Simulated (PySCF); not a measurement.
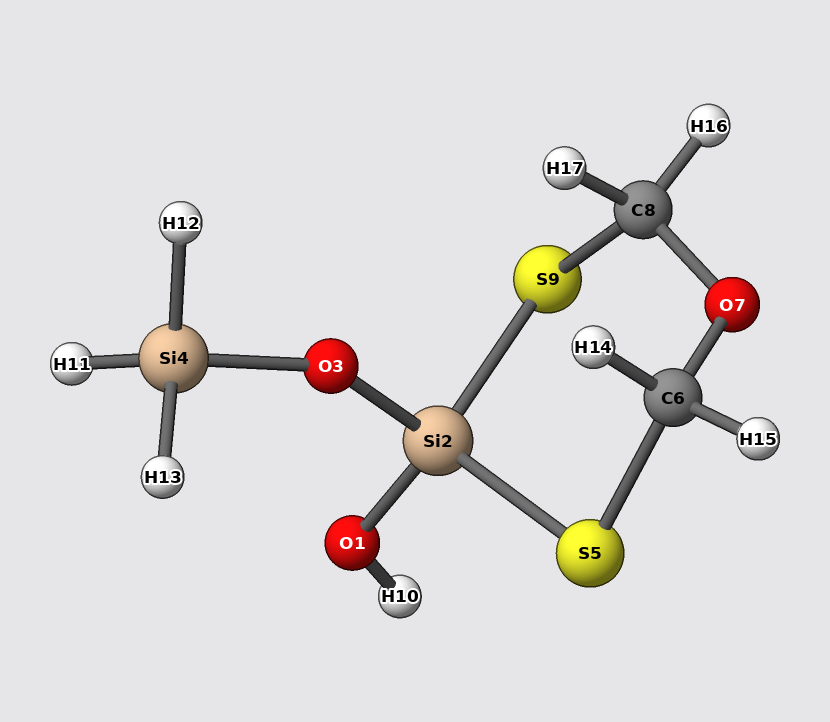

The questions are on isotropic NMR shieldings of the H atoms. The computed structure is the end point of a GFN2-xTB optimisation. No frequency run is at hand to confirm it as a minimum. Method: GIAO PBE0/pcSseg-1 NMR shielding, non-relativistic, gas phase (PySCF 2.14.0).

Which H atom is the most shielded (lowest chemical shift)?

H10 (29.10 ppm).

Which H atom is the least shielded (highest chemical shift)?

H15 (26.40 ppm).

How wide is the range of H shifts?

2.70 ppm.

List the isotropic NMR shieldings of the H atoms.

| atom | σ (ppm) |
| --- | --- |
| H10 | 29.10 |
| H11 | 26.42 |
| H12 | 26.55 |
| H13 | 26.45 |
| H14 | 26.81 |
| H15 | 26.40 |
| H16 | 26.41 |
| H17 | 26.79 |

The geometry is semi-empirical. Around Si such bond lengths and angles can be off by a tenth of an ångström or more and by several degrees, and values that hang on the shape move with them.

Cost: the PBE0/pcSseg-1 NMR shielding run behind this (17 atoms in its input) needed 38 s of wall time on one thread of AMD EPYC 9R45, with a peak memory of 1 GiB. The host was shared with other jobs.
